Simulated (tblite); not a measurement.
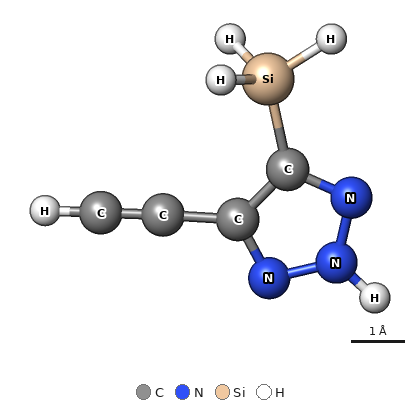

*The structure as given in the input (ball-and-stick view, seen at a tilt).*

# C4H5N3Si: geometry relaxation

System: C4H5N3Si, SMILES C#Cc1n[nH]nc1[SiH3].
Method: GFN2-xTB geometry optimisation, gas phase (tblite 0.8.0).

### Input file
```
{"job": {"xc": "GFN2-xTB", "basis": "xTB", "kind": "relax"}, "charge": 0, "multiplicity": 1}
C     -2.074000    -2.048800    -0.193300
C     -1.022300    -1.490500    -0.136000
C      0.255400    -0.846000    -0.044300
N      1.353800    -1.582800    -0.070700
N      2.309200    -0.652600     0.032800
N      1.921900     0.636800     0.092800
C      0.590400     0.519600     0.044600
Si    -0.621400     1.931200     0.105700
H     -3.015700    -2.549600    -0.250600
H      3.291100    -0.906700     0.042800
H      0.035300     3.251500     0.203100
H     -1.548600     1.791500     1.267300
H     -1.479500     1.946800    -1.111900
```

The first line tells a small driver script what to run in tblite; the rest is the geometry in Å.

Command:
```bash
OMP_NUM_THREADS=1 python <driver script> task.json out
```

### Output
```
step      E/eV     max force
  0    -585.09061    2.552
  1    -585.15348    4.096
  2    -585.21179    1.892
  3    -585.24890    0.372
  4    -585.25382    0.209
  5    -585.25955    0.148
  6    -585.26223    0.190
  7    -585.26531    0.173
  8    -585.26797    0.126
  9    -585.27029    0.120
 10    -585.27244    0.144
 11    -585.27466    0.177
 12    -585.27626    0.103
 13    -585.27692    0.053
 14    -585.27720    0.052
 15    -585.27750    0.051
 16    -585.27806    0.086
 17    -585.27887    0.095
 18    -585.27972    0.084
 19    -585.28035    0.062
 20    -585.28072    0.045
 21    -585.28092    0.033
 22    -585.28103    0.019
 23    -585.28109    0.018
 24    -585.28114    0.016
 25    -585.28118    0.017
 26    -585.28121    0.015
 27    -585.28122    0.010
 28    -585.28123    0.009
 29    -585.28124    0.007
 30    -585.28124    0.004
 31    -585.28125    0.003
 32    -585.28125    0.004
 33    -585.28125    0.005
 34    -585.28126    0.008
 35    -585.28126    0.011
 36    -585.28127    0.010
 37    -585.28128    0.007
 38    -585.28129    0.008
 39    -585.28130    0.009
 40    -585.28131    0.009
 41    -585.28132    0.009
 42    -585.28133    0.007
 43    -585.28133    0.008
 44    -585.28134    0.006
 45    -585.28134    0.005
 46    -585.28135    0.006
 47    -585.28135    0.006
 48    -585.28136    0.005
 49    -585.28136    0.004
 50    -585.28136    0.004
 51    -585.28136    0.003
 52    -585.28136    0.002
```

### Trajectory as extended XYZ (Å, eV, eV/Å), 12 frames, from step=0 to step=52
```
13
Properties=species:S:1:pos:R:3:forces:R:3 step=0 energy=-585.09061
C    -2.0740   -2.0488   -0.1933   -1.3110  -0.6760  -0.0770
C    -1.0223   -1.4905   -0.1360    1.3760   1.0530   0.1590
C     0.2554   -0.8460   -0.0443   -1.1840  -1.1250  -0.2780
N     1.3538   -1.5828   -0.0707    1.1520   1.6480   0.2990
N     2.3092   -0.6526    0.0328    0.4040   0.1270  -0.1070
N     1.9219    0.6368    0.0928   -0.9830  -2.3520  -0.1110
C     0.5904    0.5196    0.0446    0.1610   0.7720   0.1020
Si   -0.6214    1.9312    0.1057   -0.7580   0.8280   0.0440
H    -3.0157   -2.5496   -0.2506    0.6130   0.3250   0.0280
H     3.2911   -0.9067    0.0428   -0.1800   0.0370  -0.0120
H     0.0353    3.2515    0.2031    0.0360  -0.3700  -0.0100
H    -1.5486    1.7915    1.2673    0.3650  -0.1120  -0.2860
H    -1.4795    1.9468   -1.1119    0.3090  -0.1550   0.2510
13
Properties=species:S:1:pos:R:3:forces:R:3 step=4 energy=-585.25382
C    -2.0765   -2.0491   -0.1936    0.1270   0.0860   0.0050
C    -1.0194   -1.4795   -0.1330   -0.0640   0.0250   0.0210
C     0.2425   -0.8596   -0.0516    0.0390  -0.1040  -0.0410
N     1.3749   -1.5576   -0.0629   -0.0220  -0.0060   0.0310
N     2.3167   -0.6501    0.0286   -0.0030   0.0410  -0.0290
N     1.8999    0.5965    0.0923   -0.2080   0.0060   0.0180
C     0.5748    0.5242    0.0462   -0.1920  -0.0310   0.0040
Si   -0.6426    1.9563    0.1069   -0.0430   0.0710  -0.0040
H    -3.0029   -2.5417   -0.2502    0.0610   0.0630   0.0020
H     3.2930   -0.9056    0.0426    0.0120   0.0620   0.0010
H     0.0399    3.2410    0.2032    0.1360  -0.0300   0.0110
H    -1.5359    1.7858    1.2594    0.0880  -0.0880   0.0050
H    -1.4689    1.9397   -1.1055    0.0710  -0.0930  -0.0230
13
Properties=species:S:1:pos:R:3:forces:R:3 step=9 energy=-585.27029
C    -2.0734   -2.0420   -0.1942   -0.0990  -0.0410  -0.0050
C    -1.0190   -1.4757   -0.1288    0.0250  -0.0810  -0.0100
C     0.2430   -0.8753   -0.0544   -0.0870   0.0460   0.0140
N     1.3801   -1.5592   -0.0618    0.0350   0.0610  -0.0070
N     2.3053   -0.6328    0.0266    0.0130   0.0170   0.0150
N     1.8646    0.6057    0.0948    0.0300  -0.0060  -0.0140
C     0.5431    0.5114    0.0457    0.0680   0.0430   0.0080
Si   -0.6433    1.9630    0.1051   -0.0500   0.0110   0.0050
H    -2.9985   -2.5269   -0.2499   -0.1170  -0.0130  -0.0050
H     3.2834   -0.8757    0.0435    0.0750   0.0780   0.0070
H     0.0809    3.2305    0.2062    0.0220  -0.1180  -0.0080
H    -1.5171    1.7621    1.2683    0.0420   0.0050  -0.0260
H    -1.4535    1.9154   -1.1187    0.0420  -0.0010   0.0260
13
Properties=species:S:1:pos:R:3:forces:R:3 step=14 energy=-585.27720
C    -2.0878   -2.0432   -0.1950    0.0050   0.0140   0.0030
C    -1.0214   -1.4954   -0.1294    0.0110  -0.0070  -0.0030
C     0.2374   -0.8773   -0.0529    0.0170  -0.0320  -0.0060
N     1.3837   -1.5497   -0.0622    0.0290  -0.0130   0.0130
N     2.3042   -0.6184    0.0282    0.0170   0.0090  -0.0070
N     1.8544    0.6159    0.0942   -0.0050   0.0000   0.0030
C     0.5349    0.5113    0.0465   -0.0100  -0.0310  -0.0050
Si   -0.6462    1.9604    0.1043    0.0030  -0.0280   0.0020
H    -3.0205   -2.5198   -0.2508    0.0010   0.0240   0.0000
H     3.2888   -0.8402    0.0453   -0.0130   0.0080  -0.0030
H     0.1113    3.2027    0.2062    0.0130  -0.0100  -0.0050
H    -1.5031    1.7509    1.2729   -0.0390   0.0310   0.0160
H    -1.4401    1.9034   -1.1250   -0.0280   0.0330  -0.0080
13
Properties=species:S:1:pos:R:3:forces:R:3 step=18 energy=-585.27972
C    -2.0923   -2.0365   -0.1937    0.0130   0.0040  -0.0040
C    -1.0154   -1.5095   -0.1313    0.0440  -0.0250  -0.0010
C     0.2449   -0.8933   -0.0559   -0.0140  -0.0070   0.0620
N     1.3986   -1.5527   -0.0556    0.0290  -0.0110  -0.0780
N     2.3103   -0.6101    0.0254   -0.0320  -0.0160   0.0600
N     1.8444    0.6188    0.0946    0.0170  -0.0250  -0.0350
C     0.5258    0.4982    0.0451    0.0290   0.0050  -0.0070
Si   -0.6526    1.9500    0.1058   -0.0210   0.0200   0.0000
H    -3.0299   -2.5034   -0.2514    0.0010   0.0250   0.0040
H     3.2976   -0.8243    0.0449   -0.0630   0.0320   0.0040
H     0.1273    3.1804    0.2032   -0.0040  -0.0200   0.0030
H    -1.5157    1.7652    1.2776    0.0050   0.0120  -0.0360
H    -1.4474    1.9178   -1.1263   -0.0070   0.0060   0.0290
13
Properties=species:S:1:pos:R:3:forces:R:3 step=23 energy=-585.28109
C    -2.0924   -2.0323   -0.1938    0.0000  -0.0040  -0.0030
C    -1.0075   -1.5225   -0.1313    0.0010  -0.0090   0.0080
C     0.2490   -0.9020   -0.0522   -0.0020   0.0010  -0.0130
N     1.4061   -1.5554   -0.0598    0.0020   0.0050   0.0120
N     2.3103   -0.6074    0.0294    0.0020   0.0040  -0.0150
N     1.8391    0.6186    0.0918    0.0040  -0.0010   0.0130
C     0.5212    0.4917    0.0445    0.0040  -0.0030   0.0050
Si   -0.6563    1.9457    0.1056    0.0120  -0.0010  -0.0050
H    -3.0343   -2.4896   -0.2513   -0.0060   0.0080   0.0000
H     3.2985   -0.8112    0.0452   -0.0020   0.0000  -0.0010
H     0.1370    3.1659    0.2024    0.0070   0.0120   0.0060
H    -1.5220    1.7737    1.2751   -0.0050  -0.0050  -0.0070
H    -1.4532    1.9254   -1.1232   -0.0170  -0.0060   0.0000
13
Properties=species:S:1:pos:R:3:forces:R:3 step=28 energy=-585.28123
C    -2.0923   -2.0327   -0.1945    0.0000   0.0010   0.0000
C    -1.0061   -1.5257   -0.1297   -0.0040   0.0050  -0.0020
C     0.2496   -0.9032   -0.0529    0.0030  -0.0010   0.0050
N     1.4074   -1.5554   -0.0597    0.0000   0.0000  -0.0040
N     2.3108   -0.6068    0.0282    0.0040   0.0000   0.0040
N     1.8389    0.6186    0.0933   -0.0030   0.0020  -0.0030
C     0.5210    0.4908    0.0452   -0.0040  -0.0010   0.0000
Si   -0.6551    1.9460    0.1044    0.0000   0.0000   0.0000
H    -3.0363   -2.4858   -0.2512   -0.0010   0.0020   0.0000
H     3.2989   -0.8097    0.0452    0.0090  -0.0030   0.0000
H     0.1393    3.1660    0.2036   -0.0010   0.0000   0.0000
H    -1.5234    1.7737    1.2721   -0.0010  -0.0030  -0.0020
H    -1.4571    1.9248   -1.1217   -0.0010  -0.0030   0.0020
13
Properties=species:S:1:pos:R:3:forces:R:3 step=33 energy=-585.28125
C    -2.0923   -2.0323   -0.1944   -0.0010   0.0020   0.0000
C    -1.0064   -1.5250   -0.1298    0.0030   0.0010   0.0000
C     0.2499   -0.9035   -0.0525    0.0010   0.0000  -0.0010
N     1.4079   -1.5554   -0.0600    0.0030  -0.0020   0.0020
N     2.3114   -0.6067    0.0284   -0.0020  -0.0010  -0.0020
N     1.8389    0.6187    0.0931    0.0040  -0.0010   0.0020
C     0.5211    0.4905    0.0455    0.0040   0.0020  -0.0010
Si   -0.6550    1.9457    0.1043   -0.0040   0.0010   0.0010
H    -3.0368   -2.4846   -0.2512   -0.0010   0.0020   0.0000
H     3.2998   -0.8100    0.0451   -0.0050   0.0020  -0.0010
H     0.1391    3.1661    0.2036   -0.0020  -0.0020  -0.0010
H    -1.5240    1.7730    1.2714    0.0000  -0.0020   0.0000
H    -1.4579    1.9240   -1.1212    0.0010  -0.0020   0.0000
13
Properties=species:S:1:pos:R:3:forces:R:3 step=37 energy=-585.28128
C    -2.0926   -2.0293   -0.1939    0.0000   0.0050  -0.0010
C    -1.0062   -1.5228   -0.1301    0.0020  -0.0060   0.0040
C     0.2510   -0.9033   -0.0520    0.0020   0.0000   0.0020
N     1.4087   -1.5556   -0.0592   -0.0010   0.0000  -0.0040
N     2.3122   -0.6069    0.0283    0.0020   0.0000   0.0010
N     1.8404    0.6186    0.0929   -0.0010   0.0010   0.0030
C     0.5226    0.4905    0.0460   -0.0020   0.0020  -0.0050
Si   -0.6556    1.9437    0.1045   -0.0050   0.0030  -0.0010
H    -3.0380   -2.4794   -0.2514    0.0000   0.0020   0.0000
H     3.3005   -0.8093    0.0445    0.0040  -0.0060   0.0000
H     0.1371    3.1648    0.2032   -0.0020   0.0020   0.0010
H    -1.5258    1.7695    1.2702    0.0000  -0.0020   0.0050
H    -1.4588    1.9200   -1.1205    0.0000  -0.0010  -0.0050
13
Properties=species:S:1:pos:R:3:forces:R:3 step=42 energy=-585.28133
C    -2.0935   -2.0227   -0.1937   -0.0020   0.0010  -0.0010
C    -1.0046   -1.5217   -0.1288    0.0000  -0.0010   0.0000
C     0.2529   -0.9030   -0.0515    0.0000  -0.0030  -0.0030
N     1.4103   -1.5556   -0.0592    0.0040   0.0000   0.0010
N     2.3142   -0.6072    0.0284   -0.0010   0.0030   0.0000
N     1.8424    0.6186    0.0932    0.0000   0.0010  -0.0030
C     0.5245    0.4909    0.0457    0.0010  -0.0030   0.0060
Si   -0.6579    1.9411    0.1045    0.0020  -0.0030  -0.0010
H    -3.0399   -2.4706   -0.2516   -0.0020   0.0000   0.0010
H     3.3026   -0.8105    0.0436   -0.0040   0.0010   0.0010
H     0.1328    3.1637    0.2029   -0.0070   0.0010   0.0010
H    -1.5281    1.7637    1.2703    0.0060   0.0010  -0.0030
H    -1.4602    1.9137   -1.1215    0.0030   0.0010   0.0010
13
Properties=species:S:1:pos:R:3:forces:R:3 step=47 energy=-585.28135
C    -2.0943   -2.0190   -0.1939    0.0000  -0.0010   0.0010
C    -1.0038   -1.5216   -0.1282   -0.0010  -0.0010  -0.0020
C     0.2541   -0.9036   -0.0514   -0.0020   0.0000   0.0030
N     1.4118   -1.5556   -0.0593   -0.0020   0.0000  -0.0010
N     2.3151   -0.6068    0.0282    0.0020  -0.0020  -0.0010
N     1.8431    0.6189    0.0931   -0.0010  -0.0030   0.0020
C     0.5253    0.4904    0.0465   -0.0010  -0.0020  -0.0030
Si   -0.6585    1.9392    0.1041    0.0020  -0.0010   0.0000
H    -3.0414   -2.4657   -0.2514    0.0000   0.0020   0.0010
H     3.3032   -0.8107    0.0436    0.0050   0.0040   0.0010
H     0.1287    3.1636    0.2031   -0.0010   0.0050   0.0000
H    -1.5276    1.7608    1.2700   -0.0010   0.0000   0.0030
H    -1.4601    1.9106   -1.1220    0.0000   0.0000  -0.0020
13
Properties=species:S:1:pos:R:3:forces:R:3 step=52 energy=-585.28136
C    -2.0946   -2.0179   -0.1938    0.0000  -0.0010   0.0010
C    -1.0035   -1.5217   -0.1284    0.0000   0.0000   0.0000
C     0.2545   -0.9041   -0.0511    0.0010  -0.0010  -0.0020
N     1.4123   -1.5560   -0.0594    0.0010  -0.0010   0.0000
N     2.3157   -0.6071    0.0280   -0.0010   0.0000   0.0010
N     1.8433    0.6184    0.0931    0.0000   0.0010   0.0000
C     0.5256    0.4899    0.0465    0.0000   0.0010  -0.0010
Si   -0.6586    1.9385    0.1040   -0.0010   0.0010   0.0010
H    -3.0422   -2.4633   -0.2512   -0.0010   0.0000   0.0000
H     3.3040   -0.8099    0.0438   -0.0010   0.0000   0.0000
H     0.1267    3.1644    0.2032   -0.0010   0.0000   0.0000
H    -1.5274    1.7597    1.2703    0.0000   0.0000  -0.0010
H    -1.4600    1.9095   -1.1225    0.0010   0.0000   0.0010
```

### Results in brief

- outcome: converged
- total energy: −585.2814 eV
- hardware: 1 CPU thread, shared host
- peak memory: 0.18 GiB

Run time: the GFN2-xTB geometry optimisation behind this (13 atoms in its input) took 0.32 s of wall time on one thread of Arm Neoverse V1. The machine was shared, so the time is rough.
